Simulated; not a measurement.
Geometry relaxation, with input and output: GeF2

- system: GeF2, SMILES [F][Ge][F]
- method: PBE/def2-TZVP, RKS, dispersion D3(BJ)

The geometry comes from this level: PBE0-D4/def2-TZVP. Figures and captions count atoms from 1; the log counts them from 0 in places.

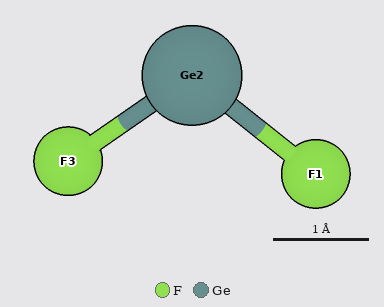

Figure 1. The input geometry (ball-and-stick view, seen at a tilt; atoms are numbered from 1 in the order of the input). Sticks mark near contacts.

Results in brief

- outcome: converged
- total energy: −2276.367100 hartree
- SCF energy: −2276.366065 hartree
- dispersion energy: −0.001035 hartree
- basis functions: 110
- largest force: 0.000 eV/Å
- SCF solution under orbital rotations: stable
- HOMO: −7.72 eV
- LUMO: −3.46 eV
- dipole moment: 2.46 D
- hardware: 1 thread of AMD EPYC (Zen 5), 16 GiB of memory available, shared host
- wall time: 3.6 s
- peak memory: 0.17 GiB

The input
```yaml
crystal:
  periodic: [false, false, false]
  atoms:
    - {symbol: F, position_ang: [-0.675900, -1.101800, -0.497500]}
    - {symbol: Ge, position_ang: [0.637500, -0.295200, 0.320200]}
    - {symbol: F, position_ang: [0.027600, 1.332100, 0.164100]}
basis:
  gaussian:
    orbitals: def2-TZVP
output: {orbitals: {seedname: orbitals}}
hamiltonian:
  xc: {name: PBE}
  dispersion: d3bj
magnetization:
  spin_polarized: false
  initial_magnetization: 0
relax:
  f_tol: 0.002
```

Command:
```bash
dft run job.yaml --threads 1 --pin off --max-ram 3480MiB --events-out events.jsonl --progress --plain --runs-dir runs
```

Output
```
The last accepted step is kept in runs//last_step.txt (removed where the run ends without a failure and the disk answers)
Functional definition: PBE
  name "PBE"
  parameter kappa = 0.804
  parameter beta = 0.06672455060314922
  exchange = pbe_x(kappa = kappa, mu = beta*pi^2/3)
  correlation = pbe_c(beta = beta)
670 factors; their error is unknown
mean field evaluation 1: about -61938.3131 eV, gradient 5.9e1 eV
mean field evaluation 2: about -61890.7048 eV, gradient 1.8e2 eV
mean field evaluation 4: about -61943.0253 eV, gradient 5.9e0 eV
mean field evaluation 8: about -61943.0567 eV, gradient 1.4e-1 eV
mean field evaluation 16: about -61943.0567 eV, gradient 3.3e-5 eV
mean field -61943.05673331 eV, -2276.3653484375 hartree, gradient 3.3e-5 eV, S^2 0.000000; 0 other end points of the search recorded, 0 dependent functions left out
the calculation of the forces begins
reference -61943.05675425 eV, -2276.3653492068 hartree; 25, 25 occupied and 85, 85 virtual orbitals, 670 factors
relax step   1: F+E_penalty+E_count = -61943.08500322 eV  Δ(F+E_penalty+E_count) = +0.000e0 eV  max|allowed force component| = 7.438e-1 eV/Å  Δτ_max = 0.0000 Å  (27 SCF iters, accepted)
these checks for a lower state are left out or cut short: starts, cluster_reference, orbital_swaps, neighbouring_geometries, increment
670 factors; their error is unknown
mean field -61943.07108929 eV, -2276.3658760100 hartree, gradient 1.7e-5 eV, S^2 0.000000; 0 other end points of the search recorded, 0 dependent functions left out
the calculation of the forces begins
reference -61943.07111021 eV, -2276.3658767787 hartree; 25, 25 occupied and 85, 85 virtual orbitals, 670 factors
relax step   2: F+E_penalty+E_count = -61943.09930640 eV  Δ(F+E_penalty+E_count) = -1.430e-2 eV  max|allowed force component| = 3.773e-1 eV/Å  Δτ_max = 0.0139 Å  (30 SCF iters, accepted)
these checks for a lower state are left out or cut short: starts, cluster_reference, orbital_swaps, neighbouring_geometries, increment
670 factors; their error is unknown
mean field evaluation 32: about -61943.0762 eV, gradient 1.5e-5 eV
mean field -61943.07618869 eV, -2276.3660634094 hartree, gradient 1.5e-5 eV, S^2 0.000000; 0 other end points of the search recorded, 0 dependent functions left out
the calculation of the forces begins
reference -61943.07620960 eV, -2276.3660641779 hartree; 25, 25 occupied and 85, 85 virtual orbitals, 670 factors
relax step   3: F+E_penalty+E_count = -61943.10435461 eV  Δ(F+E_penalty+E_count) = -5.048e-3 eV  max|allowed force component| = 2.032e-2 eV/Å  Δτ_max = 0.0130 Å  (30 SCF iters, accepted)
these checks for a lower state are left out or cut short: starts, cluster_reference, orbital_swaps, neighbouring_geometries, increment
670 factors; their error is unknown
mean field -61943.07618266 eV, -2276.3660631876 hartree, gradient 1.5e-5 eV, S^2 0.000000; 0 other end points of the search recorded, 0 dependent functions left out
the calculation of the forces begins
reference -61943.07620357 eV, -2276.3660639563 hartree; 25, 25 occupied and 85, 85 virtual orbitals, 670 factors
relax step   4: F+E_penalty+E_count = -61943.10435199 eV  Δ(F+E_penalty+E_count) = +2.627e-6 eV  max|allowed force component| = 1.199e-2 eV/Å  Δτ_max = 0.0016 Å  (31 SCF iters, rejected (line search))
these checks for a lower state are left out or cut short: starts, cluster_reference, orbital_swaps, neighbouring_geometries, increment
670 factors; their error is unknown
mean field -61943.07620254 eV, -2276.3660639183 hartree, gradient 4.2e-5 eV, S^2 0.000000; 0 other end points of the search recorded, 0 dependent functions left out
the calculation of the forces begins
reference -61943.07622345 eV, -2276.3660646869 hartree; 25, 25 occupied and 85, 85 virtual orbitals, 670 factors
relax step   5: F+E_penalty+E_count = -61943.10436724 eV  Δ(F+E_penalty+E_count) = -1.263e-5 eV  max|allowed force component| = 3.958e-5 eV/Å  Δτ_max = 0.0005 Å  (20 SCF iters, accepted)
670 factors; their error is unknown
mean field evaluation 64: about -61943.0762 eV, gradient 4.2e-5 eV
```

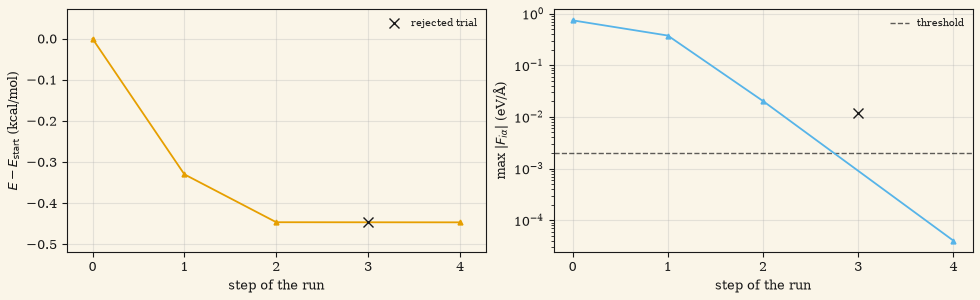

Figure 2. Progress of the relaxation, step by step (the first geometry is step 0 here and step 1 in the log).

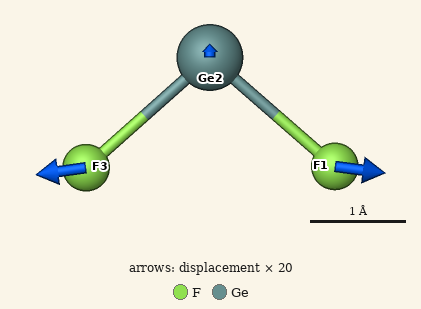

Figure 3. The starting structure with the displacements as blue arrows, magnified 20 times (ball-and-stick view, seen at a tilt). The two geometries are laid on each other by the best rigid fit. The largest moves after the best rigid fit, 0.027 Å, are those of F1 and F3. Largest moves by element: F 0.027 Å, Ge 0.007 Å. Among the contacts that change: F1–Ge2 1.745 → 1.772 Å. After 4 geometry steps the energy has fallen by 0.45 kcal/mol. Largest force component: 0.74 eV/Å at the start, under 0.0001 eV/Å at the end. The line search rejected the trial step at point 3 (counted from 0) and went back. (Atoms are counted from 1 in the order of the input.)

```
mean field -61943.07620254 eV, -2276.3660639183 hartree, gradient 4.2e-5 eV, S^2 0.000000; 1 other end points of the search recorded, 0 dependent functions left out
the calculation of the forces begins
reference -61943.07622345 eV, -2276.3660646869 hartree; 25, 25 occupied and 85, 85 virtual orbitals, 670 factors
Total energy: -61943.10438815 eV, -2276.3670997204 hartree
Atom 0 at    -0.686209    -1.125482    -0.505856 Å, force    -0.000026    -0.000025    -0.000017 eV/Å
Atom 1 at     0.643657    -0.297807     0.323320 Å, force     0.000034    -0.000014     0.000017 eV/Å
Atom 2 at     0.031751     1.358389     0.169336 Å, force    -0.000007     0.000040     0.000000 eV/Å
Dipole moment:     0.426896    -0.182149     0.216146 e Å
```

Trajectory as extended XYZ (Å, eV, eV/Å), 5 frames, from step=1 to step=5
```
3
Properties=species:S:1:pos:R:3:forces:R:3 step=1 energy=-61943.08500
F    -0.6759   -1.1018   -0.4975   -0.5213  -0.3574  -0.3287
Ge    0.6375   -0.2952    0.3202    0.7438  -0.3163   0.3767
F     0.0276    1.3321    0.1641   -0.2224   0.6737  -0.0480
3
Properties=species:S:1:pos:R:3:forces:R:3 step=2 energy=-61943.09931
F    -0.6808   -1.1141   -0.5016   -0.2628  -0.1755  -0.1652
Ge    0.6399   -0.2962    0.3214    0.3773  -0.1604   0.1911
F     0.0301    1.3454    0.1670   -0.1145   0.3359  -0.0259
3
Properties=species:S:1:pos:R:3:forces:R:3 step=3 energy=-61943.10436
F    -0.6859   -1.1253   -0.5057   -0.0134  -0.0067  -0.0081
Ge    0.6432   -0.2976    0.3231    0.0203  -0.0086   0.0103
F     0.0319    1.3581    0.1694   -0.0070   0.0153  -0.0022
3
Properties=species:S:1:pos:R:3:forces:R:3 step=4 energy=-61943.10435 accepted=F
F    -0.6863   -1.1241   -0.5058    0.0054  -0.0048   0.0024
Ge    0.6446   -0.2982    0.3238   -0.0120   0.0051  -0.0061
F     0.0309    1.3574    0.1688    0.0066  -0.0003   0.0036
3
Properties=species:S:1:pos:R:3:forces:R:3 step=5 energy=-61943.10437
F    -0.6862   -1.1255   -0.5059    0.0000   0.0000   0.0000
Ge    0.6437   -0.2978    0.3233    0.0000   0.0000   0.0000
F     0.0318    1.3584    0.1693    0.0000   0.0000   0.0000
```

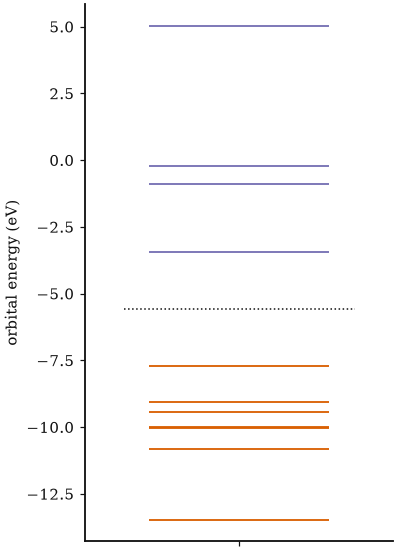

Figure 4. Orbital energies near the frontier; the dotted line parts filled from empty levels, and levels within 0.02 eV of each other stand side by side. Highest filled −7.72 eV, lowest empty −3.46 eV, 4.26 eV apart.

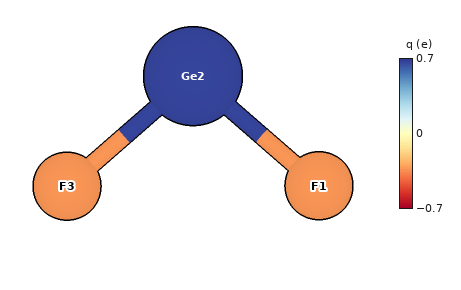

Figure 5. Mulliken charges, as the colour of each atom (ball-and-stick view, seen on its broad side; atoms are numbered from 1 in the order of the input). By element: F −0.33 and Ge +0.67 e.
